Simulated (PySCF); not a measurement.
# C4H8F3NSi: what the fields show

Input

```
{"job": {"kind": "nmr", "xc": "PBE0", "basis": "pcSseg-1"}, "charge": 0, "multiplicity": 1}
C      3.125229     0.709267    -0.114628
C      1.915466     0.317154    -0.465843
C      1.173032    -0.815669     0.177878
N     -0.102032    -0.387246     0.726691
Si    -1.549992    -0.353636    -0.170698
C     -2.829857     0.288496     1.134566
F     -2.403327     1.387966     1.797807
F     -3.129016    -0.617394     2.086259
F     -4.003584     0.632594     0.568166
H      3.678300     0.208554     0.663312
H      3.620385     1.535527    -0.594717
H      1.365389     0.830022    -1.243440
H      0.965693    -1.587356    -0.567787
H      1.777937    -1.255665     0.976188
H      0.024659     0.260243     1.493798
H     -1.688523     0.571739    -1.301404
H     -1.946757    -1.712565    -0.526596
```

Launched as:

```sh
OMP_NUM_THREADS=1 python probes_run.py task.json out
```

Geometry: GFN2-xTB.

Computed with PBE0/pcSseg-1, SCF density, gas phase, non-relativistic in PySCF.

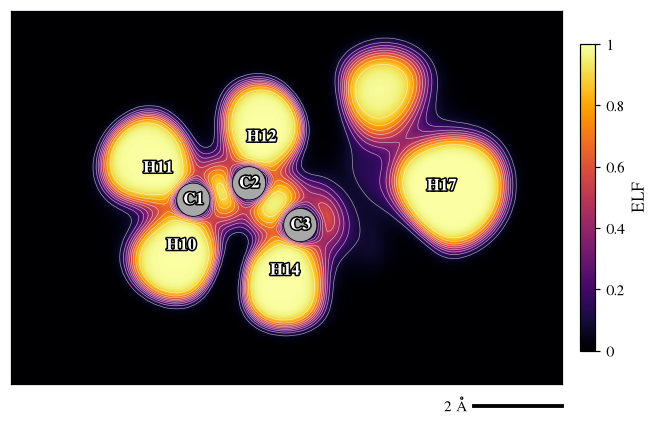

Figure 1. Electron localisation function on the plane of atoms C3, C2 and H12. Grey discs cover the atomic cores.

> Interpret the plot.

Atoms in the plane: C and H.
C–C (1.32 Å): the ELF peaks at about 0.95 between the atoms; a multiple bond.
C–C (1.50 Å): the ELF peaks at about 0.95 between the atoms, as expected for localised, covalent bonding.

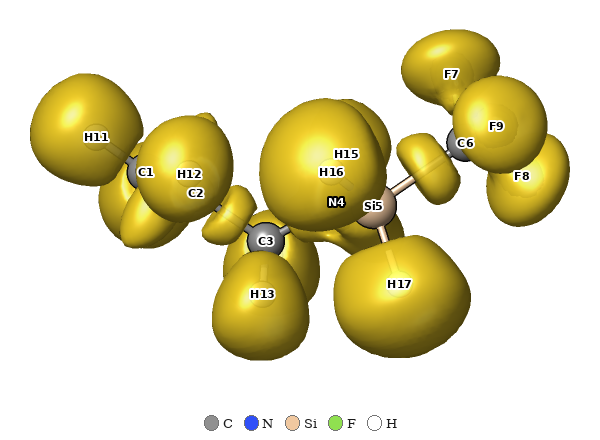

Figure 2. Isosurface of the electron localisation function at 0.75 (yellow), seen at a tilt. Only the valence region is drawn (cores and ρ < 0.01 e/Å³ removed).

> What do the ELF domains correspond to?

The surface consists of two regions between bonded C–C atoms (shared pairs), one region between bonded C–Si atoms (shared pairs), seven regions around hydrogen nuclei, three regions on F in which the atom's valence shell and bonds are merged and one joined region spread over several atoms (H, N), in which their bonds and any lone pairs are merged. Profiles from the grid: C–F (1.35 Å): the ELF peaks at about 0.85 between the atoms: a shared but strongly polarised pair.

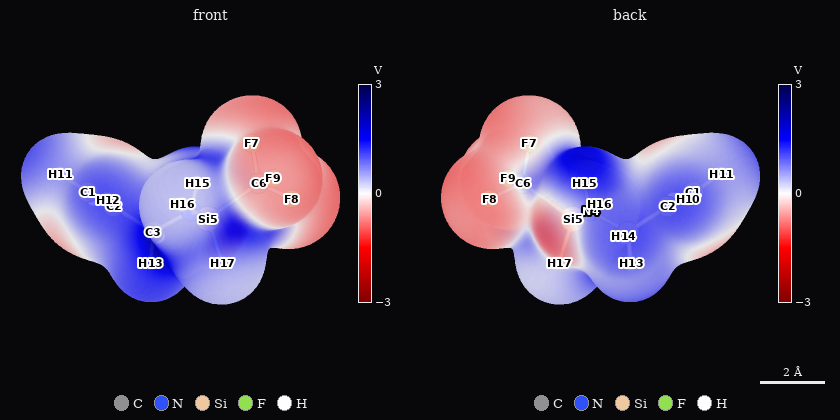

Figure 3. The electrostatic potential painted on the density surface at 0.002 e/bohr³, seen from the front and from behind; the colour scale runs from red (negative) to blue (positive).

> Where is the surface potential most negative and most positive?

The most negative region (about −0.8 V) lies over N4, F8 and F9, the most positive (about +1.9 V) over Si5.

Time and hardware: the PBE0/pcSseg-1 NMR shielding run behind this (17 atoms in its input) needed 74 s on one thread of Arm Neoverse N1, with a peak memory of 0.88 GiB. The host was shared with other jobs, which can slow a run.
